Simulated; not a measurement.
**Hybrid functionals on antifluorite-type Na2S, size series (336 atoms)**

Aim: see how levels and forces of antifluorite-type Na2S, size series (336 atoms) change from semilocal to hybrid functionals, and at what cost.

Calculated with an electronic-structure code; Kohn-Sham DFT, PBE, PAW (set soft_2), plane waves.

## 1. Starting point

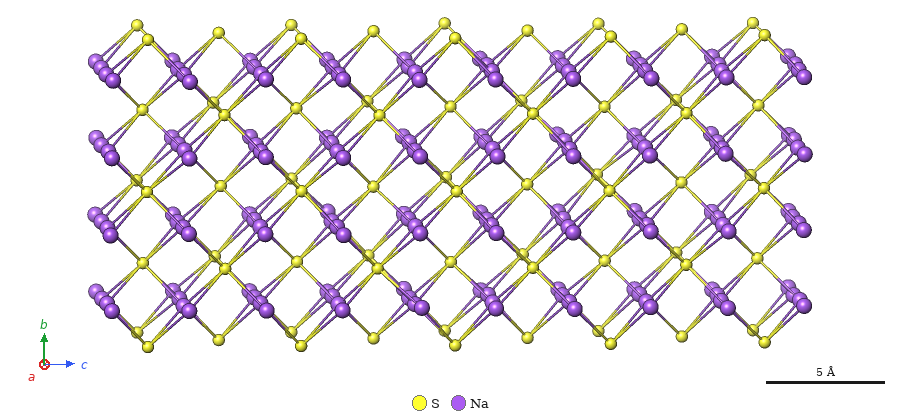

The cell as given, in part (sulfur yellow, sodium purple). Drawn is a stretch of 30 Å of the 46 Å that the cell measures along c and a slice 11 Å thick, seen along the normal of the bc plane.

The cell holds 336 atoms: 112 S and 224 Na. Cell: a = 13.080 Å, b = 13.080 Å, c = 45.780 Å, α = 90.0°, β = 90.0°, γ = 90.0°. It derives from Na2S (fluorite-type), repeated 2×2×7. Antifluorite-type Na2S (a = 6.54 Å), 2 x 2 x 7 conventional cells; every coordinate displaced by a Gaussian of 0.03 Å.

What the set-up can't give: Only the Γ point is sampled, in a cell whose shortest periodic width is 13 Å.

## 2. Plane-wave single point

This run is the reference for what follows, at a cutoff of 420 eV.

Contents of input.yaml:

```yaml
crystal:
  lattice:
    - [13.08, 0.0, 0.0]
    - [0.0, 13.08, 0.0]
    - [0.0, 0.0, 45.78]
  atoms:
    - { symbol: S, position: [0.00351, 0.00317, 0.99938] }
    - { symbol: Na, position: [0.12425, 0.12701, 0.03546] }
    - { symbol: Na, position: [0.37367, 0.3742, 0.10674] }
    - { symbol: S, position: [0.00116, 0.25339, 0.07145] }
    - { symbol: Na, position: [0.12636, 0.37021, 0.1076] }
    - { symbol: Na, position: [0.3769, 0.12525, 0.03581] }
    - { symbol: S, position: [0.25504, 0.99919, 0.07175] }
    - { symbol: Na, position: [0.3777, 0.12219, 0.10675] }
    - { symbol: Na, position: [0.12238, 0.37448, 0.03547] }
    - { symbol: S, position: [0.25219, 0.254, 0.00011] }
    - { symbol: Na, position: [0.37557, 0.37577, 0.03634] }
    - { symbol: Na, position: [0.12228, 0.12811, 0.10765] }
    - { symbol: S, position: [0.99884, 0.00173, 0.14195] }
    - { symbol: Na, position: [0.12418, 0.12691, 0.17823] }
    - { symbol: Na, position: [0.37613, 0.3764, 0.2493] }
    - { symbol: S, position: [0.99932, 0.25362, 0.21347] }
    - { symbol: Na, position: [0.12475, 0.37659, 0.24965] }
    - { symbol: Na, position: [0.37628, 0.12955, 0.17875] }
    - { symbol: S, position: [0.25024, 0.99854, 0.21417] }
    - { symbol: Na, position: [0.37606, 0.12019, 0.24981] }
    - { symbol: Na, position: [0.12438, 0.37326, 0.17697] }
    - { symbol: S, position: [0.25272, 0.25262, 0.14262] }
    - { symbol: Na, position: [0.37557, 0.37558, 0.17909] }
    - { symbol: Na, position: [0.12508, 0.12589, 0.25006] }
    - { symbol: S, position: [0.99813, 0.99801, 0.28578] }
    - { symbol: Na, position: [0.12137, 0.12591, 0.32185] }
    - { symbol: Na, position: [0.3756, 0.37467, 0.39242] }
    - { symbol: S, position: [0.99645, 0.25293, 0.35766] }
    - { symbol: Na, position: [0.1221, 0.3698, 0.3934] }
    - { symbol: Na, position: [0.37591, 0.12786, 0.32116] }
    - { symbol: S, position: [0.25034, 0.99893, 0.35644] }
    - { symbol: Na, position: [0.3725, 0.12375, 0.39337] }
    [... 298 atom lines left out ...]
    - { symbol: S, position: [0.75208, 0.50027, 0.92867] }
    - { symbol: Na, position: [0.87131, 0.62142, 0.96381] }
    - { symbol: Na, position: [0.62485, 0.87428, 0.8923] }
    - { symbol: S, position: [0.75284, 0.7501, 0.85747] }
    - { symbol: Na, position: [0.87812, 0.8763, 0.89315] }
    - { symbol: Na, position: [0.62322, 0.6223, 0.96394] }
kpoints:
  mp_grid: { grid: [1, 1, 1] }
hamiltonian:
  xc: pbe
scf:
  occupations: { method: fixed }
output:
  forces: true
  stress: true
  populations: true
  dos:
    method: { smearing: { sigma: 0.08 } }
    de: 0.1
    projected: { site_lists: { Na: [Na], S: [S] } }
  eigenvalues: true
  write_density: true
  write_potential: true
  volumetric_format: npy
```

On the command line:

```console
$ dft run input.yaml --threads 32 --pin off --max-ram 143360MiB --backend cuda --events-out ev --progress --plain --runs-dir out
```

Numbers of over 12 decimals in the logs are rounded to 6 here.

Output:

```text
Engine: dft, aarch64-unknown-linux-gnu
Pseudopotentials: kind: paw
Pseudopotential: S, paw, valence charge 6, recommended cutoff 420 eV (normal), S.paw
Pseudopotential: Na, paw, valence charge 9, recommended cutoff 420 eV (normal), Na.paw
[... 5 lines on functional and potentials left out ...]
device memory: the entry about to start is reckoned to put 26.5 GiB on a device that reports 182.5 GiB free
GPU FFT provider: cuFFT
GPU libraries: cuBLAS 13.8.1, cuFFT 12.4.0, cuSOLVER 12.3.2
GPU matrix products: emulated (plane waves: as basis.precision tells), large ones in fixed point in workspaces of 1.00 GiB
Crystal: 336 atoms, lattice volume = 7832.335 Å³
Basis set: ecut = 420 eV, 152961 PW (Γ), exchange–correlation on 180×180×640 points (8 copies of the dense FFT grid, shifted against one another)
Bands: 1680, of which v1, the nominal top of the filled ones, is band 1344 counted from 1 (1343 counted from 0)
Symmetry: 1 space group operations
Space group: P1 (ITA 1), of the structure as read, at distance tolerance 2.0e-4 Å
k-points: 1
[... 5 lines on functional and potentials left out ...]
Initial density: superposition of atomic densities (neutral atoms: chi_scale 0, normalization atom), corrected by the library's trained network
Initial wavefunctions: pseudopotential atomic-orbital guess
GPU buffer pool allocated for 2592000 grid points (all kernels)
GPU transforms: local potential and band sums: pruned to the plane-wave sphere, on 90×90×320
Functional: x = pbe(κ = 0.804, μ = 0.219515), c = pbe(β = 0.066725)
SCF iter   1: F=—  HF=-434350.510980 eV  |F-HF|=—  |Δ(HF+E_count)|=         —  Δρ=7.85e-4  dr2=1.15e-1  ethr=1.77e-3  ⟨swp⟩=4.0  Hψ=4904  notcnv=0  defer=331
preconditioner: auto → Resta (q_TF=auto, 2.283 Å⁻¹)  ε∞=2.9  [insulator: Δε(μ)=2.431 eV  Ē_g=9.056 eV  n_scr=1572 (ndim 8)  ℏωp=12.6 eV  f_vac=0.118  ε∞_Penn≈2.9]
SCF iter   2: F=—  HF=-434350.342842 eV  |F-HF|=—  |Δ(HF+E_count)|=   1.68e-1  Δρ=2.83e-4  dr2=1.30e-2  ethr=4.28e-6  ⟨swp⟩=2.0  Hψ=3278  notcnv=0  defer=334
SCF iter   3: F=—  HF=-434350.350130 eV  |F-HF|=—  |Δ(HF+E_count)|=   7.29e-3  Δρ=1.17e-4  dr2=1.77e-3  ethr=4.84e-7  ⟨swp⟩=3.0  Hψ=2694  notcnv=0  defer=334
SCF iter   4: F=—  HF=-434350.341769 eV  |F-HF|=—  |Δ(HF+E_count)|=   8.36e-3  Δρ=5.00e-5  dr2=4.14e-4  ethr=6.57e-8  ⟨swp⟩=2.0  Hψ=1685  notcnv=0  defer=331
SCF iter   5: F=—  HF=-434350.354937 eV  |F-HF|=—  |Δ(HF+E_count)|=   1.32e-2  Δρ=1.10e-5  dr2=1.59e-5  ethr=1.54e-8  ⟨swp⟩=2.0  Hψ=1797  notcnv=0  defer=331
SCF iter   6: F=—  HF=-434350.355816 eV  |F-HF|=—  |Δ(HF+E_count)|=   8.78e-4  Δρ=3.15e-6  dr2=1.24e-6  ethr=5.91e-10  ⟨swp⟩=2.0  Hψ=2090  notcnv=0  defer=331
SCF iter   7: F=—  HF=-434350.355818 eV  |F-HF|=—  |Δ(HF+E_count)|=   2.40e-6  Δρ=1.27e-6  dr2=2.22e-7  ethr=4.62e-11  ⟨swp⟩=2.0  Hψ=2552  notcnv=0  defer=331
SCF iter   8: F=-434350.355818 eV  HF=-434350.355818 eV  |F-HF|=2.79e-9  |Δ(HF+E_count)|=   2.63e-7  Δρ=3.36e-7  dr2=1.04e-8  ethr=3.72e-12  ⟨swp⟩=20.0  Hψ=15036  notcnv=0
SCF 1 converged in 8 iterations: F = -434350.355818 eV  dr2 = 1.04e-8
  greatest PAW one-centre occupation: 0.999 electrons in one spin orbital (limit 2), on the Na atom at site 194 (counted from 0), in its partial waves of l = 0
SCF converged after 8 iterations
Free energy (F): -434350.355818 eV
Harris-Foulkes:  -434350.355818 eV  (|F-HF|=2.79e-9)
Internal energy: -434350.355818 eV  (E = F + TS)
E sigma→0 (E₀):  -434350.355818 eV
Fermi energy:    2.096064 eV
--- Per-component energies (eV) ---
  E_band       = -49587.860602
  E_kinetic    = 39159.467844
  E_local      = -316075.585429  (includes V_loc(G=0)·N_el)
  E_nonlocal   = 28975.641111
  E_hartree    = 114508.907890
  E_xc         = -19766.113931
  E_vxc        = -21217.785614  (∫ρ·V_xc dr)
  E_paw        = -126171.044072  (= ΣΔE_a)
  E_vpaw       = -9447.400119  (= ΣTr[D̂ρ^β])
  E_aug_tail   = -0.006196  (compensation charges beyond the density's cutoff)
  E_ewald      = -154981.623034
  E_smearing   = -0.000000  (= −TS)
  E_closure    = 0.000000  (closes the sum)
  Σ components = -434350.355818   (vs F -434350.355818, Δ=0.00e0)
--- Forces (eV/Å), atoms counted from 1 ---
[... 336 lines of forces left out ...]
  max |Σ_I F_I| component: 1.28e-5 eV/Å
--- Stress (GPa, compression-positive) ---
        0.441570      -0.005962       0.024516
       -0.005962       0.440874      -0.005441
        0.024516      -0.005441       0.411553
  P = ⅓ Tr σ = 0.4313 GPa (4.313 kbar)
--- Band table (eV) ---
[... left out ...]
--- Löwdin populations: 336 sites ---
  site symbol       q [e]
[... 336 lines, one an atom, left out ...]
  spilling = 0.003697 (of n_electrons = 2688.000000)
```

The job ended after 7 s (1 × NVIDIA GB200 with 32 threads of Arm Neoverse V2, shared host; peak memory 3.1 GiB; 25 s of CPU time).

In the SCF lines HF is the Harris–Foulkes energy and dr2 the Hartree energy of the density residual, in eV; the loop may stop once dr2 is under the threshold and the program's other checks hold. Hψ counts applications of the Hamiltonian.

That memory is the host's; the program planned up to 26.5 GiB on the GPU. Forces of this run were stored rounded, and per-atom blocks of the log weren't kept.

Numbers from this run:

```yaml
free_energy: -434350.3558 eV
free_energy_per_atom: -1292.7094 eV/atom
scf_cycles: 8
pressure: 0.4313 GPa
r_m_s_force_component: 0.1021 eV/Å
longest_force: 0.5233 eV/Å
fermi_energy: 2.096 eV
spacing_of_highest_filled_and_lowest_empty_level: 2.419 eV
spilling_of_the_projection: 0.003697
```

Length of the force by element:

```tsv
element	coordination	atoms	mean length of the force (eV/Å)	spread	least	most
Na	all	224	0.135	0.0601	0.0265	0.437
S	all	112	0.207	0.0842	0.0608	0.523
```

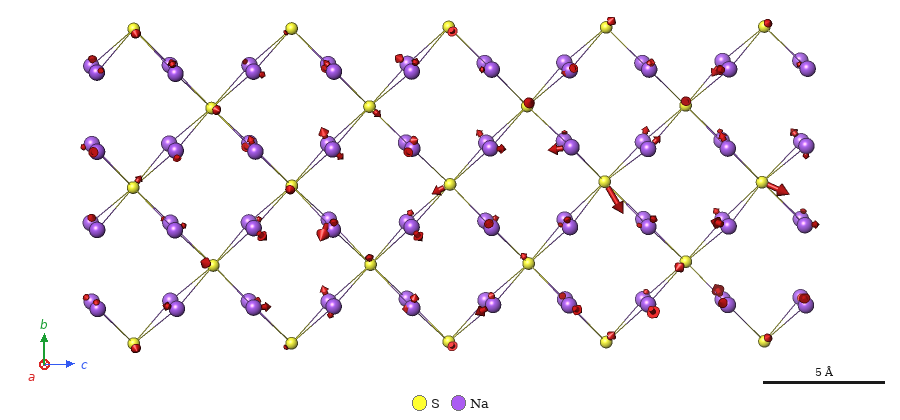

Forces as arrows; the longest in the cell is 0.523 eV/Å. Drawn is a stretch of 30 Å of the 46 Å that the cell measures along c and a slice 4 Å thick, seen along the normal of the bc plane.

Löwdin charges by element (they lack the spilled electrons, 0.030 e an atom on average):

```tsv
element	coordination	atoms	mean charge (e)	spread	least	most
Na	all	224	0.635	9.0e-4	0.632	0.637
S	all	112	-1.18	0.0021	-1.19	-1.18
```

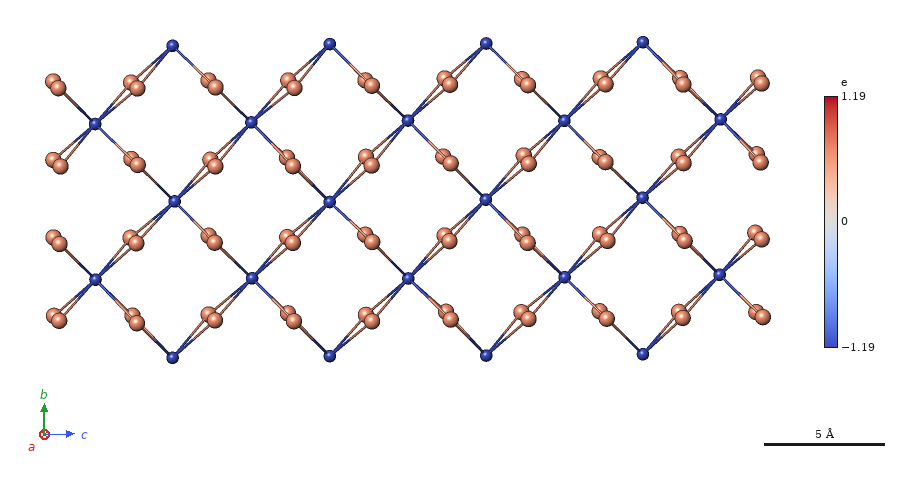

Atoms coloured by Löwdin charge. Drawn is a stretch of 30 Å of the 46 Å that the cell measures along c and a slice 4 Å thick, seen along the normal of the bc plane.

Density of states as counts of states in windows of 1 eV (from the Fermi level), total and some projections:

```tsv
from (eV)	to (eV)	total	S p	Na s	S s
-18	-11	0.0	0.0	0.0	0.0
-11	-10	49.8	0.0	8.3	41.4
-10	-9	174.2	0.0	15.2	158.0
-9	-2	0.0	0.0	0.0	0.0
-2	-1	211.5	163.1	43.6	2.6
-1	0	449.1	424.7	15.0	0.9
0	1	11.5	11.2	0.0	0.0
1	2	0.0	0.0	0.0	0.0
2	3	6.0	0.3	4.1	1.6
3	4	26.0	2.2	6.8	1.9
4	5	127.9	13.9	56.0	9.7
```

The curve was stored every 0.10 eV, coarse against its broadening of 0.08 eV, so these counts are rough.

With fixed occupations the program's Fermi level is the highest filled level; weight inside the gap is the broadening of levels at its edges.

Between -26 and -18 eV lie 1344 more states.

The stored curve holds about 2240 of the 2688 electrons; the rest, give or take the few that broadening carries across the Fermi level, lie in deeper levels below its range.

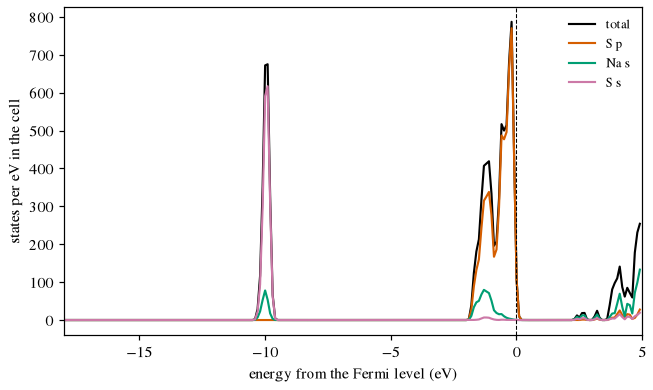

Total and projected density of states, with the broadening of the input.

Not all projections were asked for or kept, so they needn't add up to the total.

The levels nearest the highest filled one (over half full), pooled over k-points and spins:

```tsv
level less the highest filled one (eV)	occupation
-0.0747	2
-0.056	2
-0.0524	2
-0.0249	2
-0.0049	2
0	2
2.42	0
2.65	0
2.67	0
3.19	0
3.20	0
3.75	0
```

Mean Löwdin charges: Na +0.64, S -1.18 e (they miss 0.37 % of the electrons, so they add up to more than the cell's charge). The largest share in the top eV of filled states is S p (96 % of the projected weight), and in the lowest eV of empty states Na s (66 % of the projected weight).

## 3. Local order

Bonds and neighbours are counted at the geometry of the runs.

Density 1.85 g/cm³, 23.31 Å³ an atom.

Pair distribution functions g(r), in bins of 0.2 Å:

```tsv
r (Å)	total	Na-Na	Na-S	S-S
2.70	1.40	0.00	3.14	0.00
2.90	4.77	0.00	10.75	0.00
3.10	0.19	0.43	0.00	0.00
3.30	3.28	7.40	0.00	0.00
3.50	0.00	0.00	0.00	0.00
3.70	0.00	0.00	0.00	0.00
3.90	0.00	0.00	0.00	0.00
4.10	0.00	0.00	0.00	0.00
4.30	0.00	0.00	0.00	0.00
4.50	1.43	2.16	0.00	4.21
4.70	3.77	5.64	0.00	11.40
4.90	0.00	0.00	0.00	0.00
5.10	0.00	0.00	0.00	0.00
5.30	1.52	0.00	3.41	0.00
5.50	3.65	0.28	7.93	0.00
5.70	1.41	3.17	0.00	0.00
5.90	0.00	0.01	0.00	0.00
6.10	0.00	0.00	0.00	0.00
6.30	0.00	0.00	0.00	0.00
6.50	1.20	1.79	0.00	3.62
6.70	0.11	0.17	0.00	0.28
6.90	0.00	0.00	0.01	0.00
7.10	2.81	0.04	6.29	0.00
7.30	2.81	6.07	0.27	0.00
7.50	0.06	0.14	0.00	0.00
7.70	0.00	0.00	0.00	0.00
7.90	1.44	2.18	0.00	4.29
```

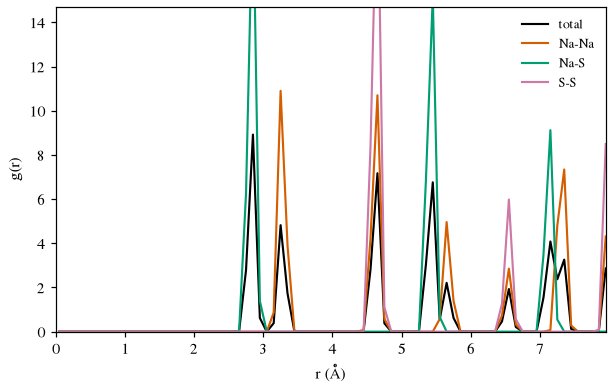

Pair distribution functions, with peaks cut at 14.

Bonds by pair of elements; cutoffs follow the first minimum of g(r), held within bounds set by covalent radii, and pairs that aren't listed don't count as bonded:

```tsv
pair A-B	cutoff (Å)	bonds	mean length (Å)	spread (Å)	shortest (Å)	B about A	A about B
Na-S	3.33	896	2.83	0.041	2.68	4	8
```

How many atoms have how many bonded neighbours:

```tsv
element	mean	4	8
Na	4	224	0
S	8	0	112
```

Bond angles, per cent of each kind in bins of 5°:

```tsv
angle (°)	Na-S-Na	S-Na-S
65–70	13.6	0.0
70–75	29.2	0.0
75–80	0.0	0.0
80–85	0.0	0.0
85–90	0.0	0.0
90–95	0.0	0.0
95–100	0.0	0.0
100–105	0.0	0.0
105–110	27.7	65.3
110–115	15.1	34.7
115–120	0.0	0.0
120–125	0.0	0.0
125–130	0.0	0.0
130–135	0.0	0.0
135–140	0.0	0.0
140–145	0.0	0.0
145–150	0.0	0.0
150–155	0.0	0.0
155–160	0.0	0.0
160–165	0.0	0.0
165–170	0.0	0.0
170–175	0.1	0.0
175–180	14.2	0.0
```

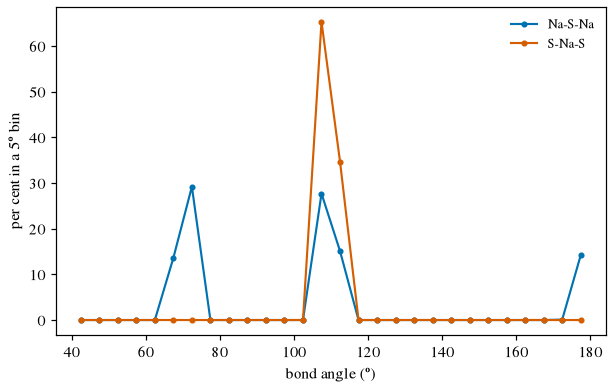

Distributions of the most common bond angles.

Bond angles (no mean is given where the spread exceeds 20°):

```tsv
angle	count	mean (°)	spread (°)
Na-S-Na	3136	-	-
S-Na-S	1344	110	1.3
```

For some of the pairs, g(r) has its first main peak near 3.27 Å (Na-Na), 2.83 Å (Na-S) and 4.62 Å (S-S). Counting bonds as in the table, all Na atoms have 4 and all S atoms have 8 bonded neighbours.

Local excerpt of 10 atoms (numbers count through the whole input) about S307, which bears the longest force; x, y, z are measured from there.

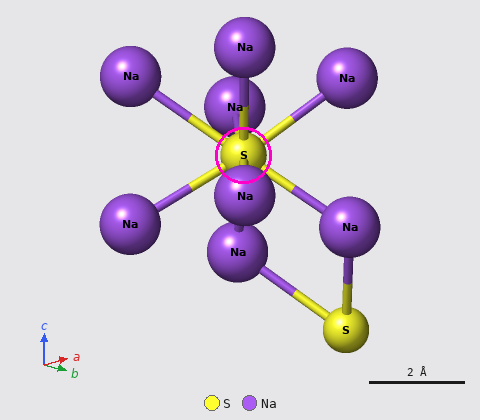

The atoms of the table, within 4.5 Å (arrows a, b, c point along x, y, z); some may hide others; the central atom is ringed.

```tsv
atom	x	y	z	distance (Å)	bonds	Löwdin charge (e)	Fx	Fy	Fz (eV/Å)
S307	0.00	0.00	0.00	0.00	8	-1.18	-0.113	-0.443	0.255
Na302	-1.66	1.58	-1.49	2.74	4	0.64	0.045	-0.036	-0.260
Na306	1.62	1.57	-1.58	2.75	4	0.64	0.032	0.051	0.005
Na308	1.60	1.51	1.70	2.78	4	0.63	-0.012	0.132	0.031
Na312	-1.65	1.49	1.69	2.79	4	0.64	0.013	0.115	0.114
Na227	1.64	-1.71	-1.54	2.83	4	0.64	-0.023	-0.018	-0.018
Na225	-1.67	-1.73	-1.55	2.87	4	0.63	0.084	0.069	-0.021
Na219	1.63	-1.71	1.72	2.92	4	0.64	-0.042	-0.041	-0.031
Na221	-1.65	-1.74	1.70	2.94	4	0.64	0.076	0.083	0.065
S310	0.02	3.16	-3.21	4.51	8	-1.18	-0.206	0.077	0.023
```

The column of bonds counts only the pairs Na-S within 3.33 Å; other neighbours, such as metal atoms beside each other in a compound, aren't counted, and periodic images can show an atom twice.

(Continued in part 2 of 2.)

[Logs are printed without paths, hosts, clocks, repeated set-up lines and the standing remarks that a program may print on its own settings, such as how far it seeks lower states.]

[Hosts, paths, dates, database ids (printed as entryN), source tags and the programs' standing remarks are cut or masked in the printed files.]
